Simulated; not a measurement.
## Electronic structure of C2HF2Li in real space

```xyz
6

C    -0.4676   -0.7293    1.2349
C     0.3497   -0.3369    0.4416
F     1.0558    0.3622   -2.1026
F    -1.3129   -1.1436    2.0992
Li   -0.4568   -0.1336   -1.8236
H     1.0199    0.0146   -0.3622
```

Geometry: PBE0-D3(BJ)/pcseg-1.

Computed with an electronic-structure code, isolated molecule in a Gaussian basis; Kohn-Sham density functional theory, functional PBE0.

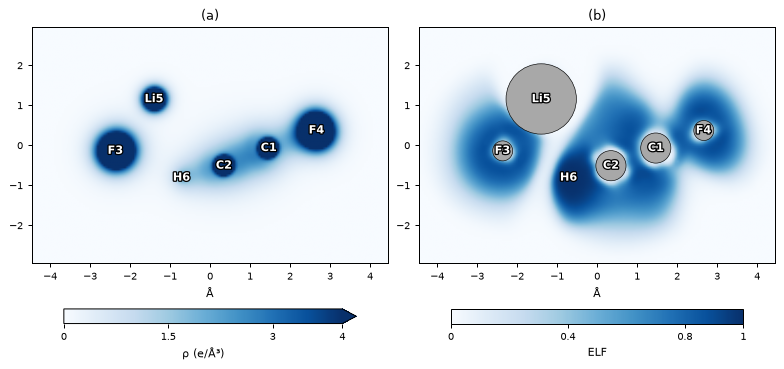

Figure 1. (a) total electron density; (b) electron localisation function on the molecular plane. Grey discs cover the atomic cores in the ELF map.

### Interpret the plot.

Atoms in the plane: C, F, Li and H. C–C (1.20 Å): ρ is about 2.7 e/Å³ halfway; the ELF peaks at about 0.80 between the atoms: a multiple bond. C–F (1.28 Å): ρ is about 2.7 e/Å³ halfway; the ELF peaks at about 0.85 between the atoms (a polar covalent bond). Li–F (1.62 Å): the density is about 0.76 e/Å³ at the midpoint; the ELF peaks at about 0.85 in the valence shell of F, 0.6 Å from its nucleus, and falls to about 0.25 next to Li: a closed-shell, largely ionic contact. C–Li (2.41 Å): the density is about 0.15 e/Å³ at the midpoint; the ELF peaks at about 0.75 in the valence shell of C, 0.8 Å from its nucleus, and is about 0.40 at the midpoint. C–H (1.10 Å): ρ is about 2 e/Å³ halfway; the ELF climbs to about 1 towards the hydrogen, as it does in any bond to H; an ordinary covalent bond to hydrogen. The ELF also peaks beside F4, away from the bonds: lone-pair regions.

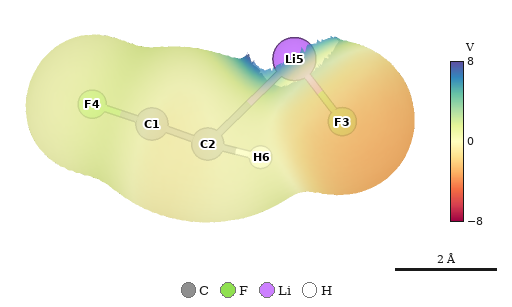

Figure 2. The electrostatic potential painted on the density surface at 0.004 e/bohr³, seen at a tilt; red is negative and blue positive.

### Which sites attract a positive test charge, and which a negative one?

A positive charge is drawn to the negative regions and a negative charge to the positive ones. The most negative region (about −3.0 V, or −69 kcal/mol for a unit charge) lies over F3, the most positive (about +6.3 V, or +145 kcal/mol for a unit charge) over Li5.

### What dipole moment does the calculation give?

Its dipole moment is 5.17 D.

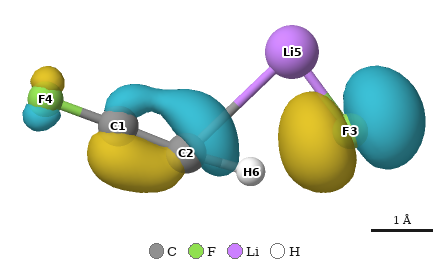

Figure 3. The HOMO at ±0.15 Å⁻³ᐟ² (yellow and cyan are the two phases), seen across its widest extent.

### Where does this orbital lie, and at what energy?

It lies mainly on F3 (about 75 %), C2 (about 10 %) and C1 (about 5 %); it is symmetric in the molecular plane (an in-plane orbital: σ, lone-pair or in-plane π type); largely a lone pair of F3. Its energy is −8.34 eV.

Run time: the run behind this (6 atoms in its input) took 14 s of wall time on one thread of AMD EPYC (Zen 3). The command was `dft run input.yaml --threads 1 --pin off --max-ram 2610MiB --events-out events.jsonl --progress --plain --runs-dir runs`. The host was shared, so the time is rough. The program was a development build.
